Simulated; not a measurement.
# Barriers and T(E) in SiC/WS2/NbC, part 2 of 5

Is SiC/WS2/NbC a contact for electrons or for holes? The semiconductor is SiC zinc blende(111), undoped, with its far face capped by hydrogen, and the metal is NbC rock salt(111), with WS2 3R layers between them (two layers in the relaxed core). After relaxation the nearest pair at the metal is C–S at 2.94 Å, at a slant, too long for a bond. The common net has a side of 3.097 Å, which strains the semiconductor by +0.0 %, the layer between by -2.3 % and the metal by -2.7 %, against typed lattice constants near PBE's. The first steps treat the bulk crystals alone.

PBE+D3(BJ) DFT, plane waves, PAW files (the session's first sound run).

So far: Set-up; Layer spacing of the electrode, electrode SiC zinc blende(111).

## (3) Layer spacing of the electrode, electrode NbC rock salt(111)

System of this step: NbC. Symmetry: R-3m, No. 166, trigonal system. Conventional cell: a = 3.097 Å, b = 3.097 Å, c = 7.940 Å, α = 90.00°, β = 90.00°, γ = 120.00°. Nb has 6 C at 2.22 Å nearest. Nearest to C lie 6 Nb at 2.22 Å. Farther neighbours are not listed.

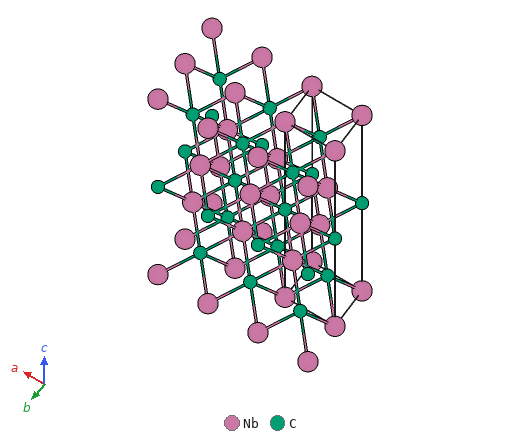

The cell of this step (niobium pink, carbon teal). Bonds to atoms that aren't drawn are left out. 3×2×1 cells are drawn. Some periodic images of atoms are drawn too.

The electrode is held to the junction's net and relaxed along the normal; its spacing is used for the ideal lead layers.

Input file input.yaml:

```yaml
crystal:
  lattice:
    - [3.097, 0.0, 0.0]
    - [-1.5485, 2.6820806755, 0.0]
    - [0.0, 0.0, 7.9399398645]
  atoms:
    - { symbol: Nb, position: [0.0, 0.0, 0.0] }
    - { symbol: C, position: [0.3333333333, 0.6666666667, 0.1666666667] }
    - { symbol: Nb, position: [0.6666666667, 0.3333333333, 0.3333333333] }
    - { symbol: C, position: [0.0, 0.0, 0.5] }
    - { symbol: Nb, position: [0.3333333333, 0.6666666667, 0.6666666667] }
    - { symbol: C, position: [0.6666666667, 0.3333333333, 0.8333333333] }
kpoints:
  mp_grid: { grid: [12, 12, 4] }
scf:
  occupations: { method: fermi_dirac, width: 0.1 }
  max_iter: 150
hamiltonian:
  xc: pbe
  dispersion: d3bj
relax:
  f_tol: 0.01
  max_steps: 40
  cell: { fix: [a, b, angles] }
```

Command:

```sh
$ dft run input.yaml --threads 4 --pin off --max-ram 16384MiB --backend cpu --events-out ev --progress --plain --runs-dir out
```

Numbers of over 12 decimals in the logs are rounded to 6 here.

What it wrote:

```text
[...]
Crystal: 6 atoms, lattice volume = 65.952 Å³
Basis set: ecut = 420 eV, 1263 PW (Γ), exchange–correlation on 48×48×108 points (8 copies of the dense FFT grid, shifted against one another)
Bands: 32, of which v1, the nominal top of the filled ones, is band 26 counted from 1 (25 counted from 0)
Symmetry: 36 space group operations
[...]
k-points: 69 of 576
[...]
SCF iter   1: F=—  HF=-14415.822503 eV  |F-HF|=—  |Δ(HF+E_count)|=         —  Δρ=3.90e-3  dr2=1.23e-2  ethr=1.77e-3  ⟨swp⟩=5.0  Hψ=8850  notcnv=0
[...]
SCF iter   6: F=-14415.819267 eV  HF=-14415.819267 eV  |F-HF|=8.62e-10  |Δ(HF+E_count)|=   1.38e-8  Δρ=1.98e-6  dr2=2.57e-9  ethr=9.37e-11  ⟨swp⟩=1.8  Hψ=6891  notcnv=0
SCF 1 converged in 6 iterations: F = -14415.819267 eV  dr2 = 2.57e-9
[...]
relax step   1: F+E_penalty+E_count = -14415.81926728 eV  Δ(F+E_penalty+E_count) = +0.000e0 eV  max|allowed force component| = 4.766e-26 eV/Å  Δτ_max = 0.0000 Å  P = +0.782 GPa  Ω = 65.952 Å³  fix = [a, b, alpha, beta, gamma]  reactions: a +6.315, b +6.315 GPa  (6 SCF iters, dr2 threshold 1.00e-7 eV, accepted)
Crystal: 6 atoms, lattice volume = 63.750 Å³
Basis set: ecut = 420 eV, 1225 PW (Γ), exchange–correlation on 48×48×108 points (8 copies of the dense FFT grid, shifted against one another)
[...]
SCF iter   5: F=-14415.832362 eV  HF=-14415.832362 eV  |F-HF|=2.81e-8  |Δ(HF+E_count)|=   1.32e-6  Δρ=2.00e-5  dr2=1.89e-7  ethr=1.18e-9  ⟨swp⟩=4.1  Hψ=7740  notcnv=0
SCF 2 converged in 5 iterations: F = -14415.832362 eV  dr2 = 1.89e-7
relax step   2: F+E_penalty+E_count = -14415.83236216 eV  Δ(F+E_penalty+E_count) = -1.309e-2 eV  max|allowed force component| = 2.040e-26 eV/Å  Δτ_max = 0.0000 Å  P = +12.348 GPa  Ω = 63.750 Å³  energy of the carried Pulay correction = +3.365e-3 eV  fix = [a, b, alpha, beta, gamma]  reactions: a +13.848, b +13.848 GPa  (5 SCF iters, dr2 threshold 6.00e-7 eV, accepted)
Crystal: 6 atoms, lattice volume = 64.798 Å³
[...]
SCF iter   5: F=-14415.859796 eV  HF=-14415.859796 eV  |F-HF|=7.88e-9  |Δ(HF+E_count)|=   3.65e-7  Δρ=7.26e-6  dr2=2.09e-8  ethr=1.18e-9  ⟨swp⟩=4.0  Hψ=6927  notcnv=0
SCF 3 converged in 5 iterations: F = -14415.859796 eV  dr2 = 2.09e-8
relax step   3: F+E_penalty+E_count = -14415.85979554 eV  Δ(F+E_penalty+E_count) = -2.743e-2 eV  max|allowed force component| = 1.009e-26 eV/Å  Δτ_max = 0.0000 Å  P = +6.579 GPa  Ω = 64.798 Å³  energy of the carried Pulay correction = +1.748e-3 eV  fix = [a, b, alpha, beta, gamma]  reactions: a +10.046, b +10.046 GPa  (5 SCF iters, dr2 threshold 6.00e-7 eV, accepted)
[...]
relax step   4: F+E_penalty+E_count = -14415.85990035 eV  Δ(F+E_penalty+E_count) = -1.048e-4 eV  max|allowed force component| = 9.909e-27 eV/Å  Δτ_max = 0.0000 Å  P = +6.786 GPa  Ω = 64.759 Å³  energy of the carried Pulay correction = +1.808e-3 eV  fix = [a, b, alpha, beta, gamma]  reactions: a +10.181, b +10.181 GPa  (3 SCF iters, dr2 threshold 3.18e-7 eV, accepted)
[...]
relax step   5: F+E_penalty+E_count = -14415.85831981 eV  Δ(F+E_penalty+E_count) = +1.581e-3 eV  max|allowed force component| = 1.590e-26 eV/Å  Δτ_max = 0.0000 Å  P = +6.761 GPa  Ω = 64.759 Å³  fix = [a, b, alpha, beta, gamma]  reactions: a +10.170, b +10.170 GPa  stress off target by 5.60e-2 GPa on what of the cell is left free  SCF on the basis re-selected at this cell (its energy is not comparable with the rows above)  (5 SCF iters)
[...]
relax step   6: F+E_penalty+E_count = -14415.85833080 eV  Δ(F+E_penalty+E_count) = -1.099e-5 eV  max|allowed force component| = 2.517e-26 eV/Å  Δτ_max = 0.0000 Å  P = +6.794 GPa  Ω = 64.753 Å³  energy of the carried Pulay correction = +9.904e-6 eV  fix = [a, b, alpha, beta, gamma]  reactions: a +10.191, b +10.191 GPa  (3 SCF iters, dr2 threshold 7.84e-9 eV, accepted)
[...]
SCF iter   4: F=-14415.858330 eV  HF=-14415.858330 eV  |F-HF|=0.00e0  |Δ(HF+E_count)|=    0.00e0  Δρ=1.36e-7  dr2=4.70e-12  ethr=1.00e-12  ⟨swp⟩=3.9  Hψ=6444  notcnv=0
SCF 7 converged in 4 iterations: F = -14415.858330 eV  dr2 = 4.70e-12
relax step   7: F+E_penalty+E_count = -14415.85832971 eV  Δ(F+E_penalty+E_count) = +1.089e-6 eV  max|allowed force component| = 2.362e-26 eV/Å  Δτ_max = 0.0000 Å  P = +6.794 GPa  Ω = 64.753 Å³  fix = [a, b, alpha, beta, gamma]  reactions: a +10.191, b +10.191 GPa  stress off target by 4.95e-5 GPa on what of the cell is left free  SCF on the basis re-selected at this cell (its energy is not comparable with the rows above)  (4 SCF iters)
[...]
SCF converged after 4 iterations
Free energy (F): -14415.858330 eV
[...]
Internal energy: -14415.785015 eV  (E = F + TS)
E sigma→0 (E₀):  -14415.821672 eV
Entropy (-TS):   -0.073315 eV (-12.219 meV/atom)
Fermi energy:    19.522406 eV
[...]
--- Stress (GPa, compression-positive) ---
       10.191154      -0.000000       0.000000
       -0.000000      10.191154      -0.000000
        0.000000      -0.000000       0.000049
  P = ⅓ Tr σ = 6.7941 GPa (67.941 kbar)
--- Relaxed structure (5 steps of the walk, 5 accepted, 2 SCFs on fresh bases) ---
[...]
cell:  # Å, volume = 64.7525 Å³
    - [3.097000, 0, 0]
    - [-1.548500, 2.682081, 0]
    - [0, 0, 7.795495]
  atoms:
    - { symbol: Nb, position: [0, 0, 0] }
    - { symbol: C, position: [0.333333, 0.666667, 0.166667] }
    - { symbol: Nb, position: [0.666667, 0.333333, 0.333333] }
    - { symbol: C, position: [0, 0, 0.500000] }
    - { symbol: Nb, position: [0.333333, 0.666667, 0.666667] }
    - { symbol: C, position: [0.666667, 0.333333, 0.833333] }
```

The job ended after 8.3 s (4 threads of Intel Xeon Platinum 8488C (Sapphire Rapids), shared host; peak memory 0.52 GiB; 27 s of CPU time).

Step by step:

```tsv
step	energy less that of the first step (eV)	largest force component (eV/Å)	pressure (GPa)	volume (Å³)
1	0.0000	0.0000	0.78	65.95
2	-0.0131	0.0000	12.35	63.75
3	-0.0405	0.0000	6.58	64.80
4	-0.0406	0.0000	6.79	64.76
5*	-0.0391	0.0000	6.76	64.76
6	-0.0391	0.0000	6.79	64.75
7*	-0.0391	0.0000	6.79	64.75
```

Relaxation steps marked * repeat the geometry before them on a plane-wave basis chosen anew for their cell, so energy and pressure can jump there.

The run keeps the 36 symmetry operations that it works with, so distortions that break them were not tested.

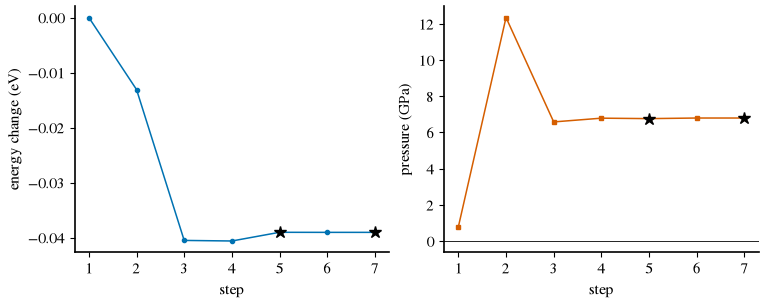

Energy and pressure along the relaxation. Stars mark steps on a basis chosen anew.

```tsv
conventional cell, symmetrised	before	after	change
a (Å)	3.097	3.097	-0.0 %
b (Å)	3.097	3.097	-0.0 %
c (Å)	7.940	7.795	-1.8 %
volume (Å³/atom)	10.99	10.79	-1.8 %
```

The relaxed structure:

```cif
data_structure
_symmetry_space_group_name_H-M 'P 1'
_symmetry_Int_Tables_number 1
_cell_length_a 3.0970
_cell_length_b 3.0970
_cell_length_c 7.7955
_cell_angle_alpha 90.000
_cell_angle_beta 90.000
_cell_angle_gamma 120.000
_cell_volume 64.75
loop_
_atom_site_label
_atom_site_type_symbol
_atom_site_fract_x
_atom_site_fract_y
_atom_site_fract_z
_atom_site_occupancy
Nb1 Nb 0.00000 0.00000 0.00000 1
C2 C 0.33333 0.66667 0.16667 1
Nb3 Nb 0.66667 0.33333 0.33333 1
C4 C 0.00000 0.00000 0.50000 1
Nb5 Nb 0.33333 0.66667 0.66667 1
C6 C 0.66667 0.33333 0.83333 1
```

This step gave:

| Quantity | Value |
| --- | --- |
| free energy | -14415.8583 eV |
| Fermi energy | 19.52 eV |
| pressure | 6.794 GPa |

The cell shrank by 1.8 % in volume.

[end of part 2 of 5]

[Logs are printed without paths, hosts, clocks, repeated set-up lines and the standing remarks that a program may print on its own settings, such as how far it seeks lower states.]

[Hosts, paths, dates, database ids (printed as entryN), source tags and the programs' standing remarks are cut or masked in the printed files.]
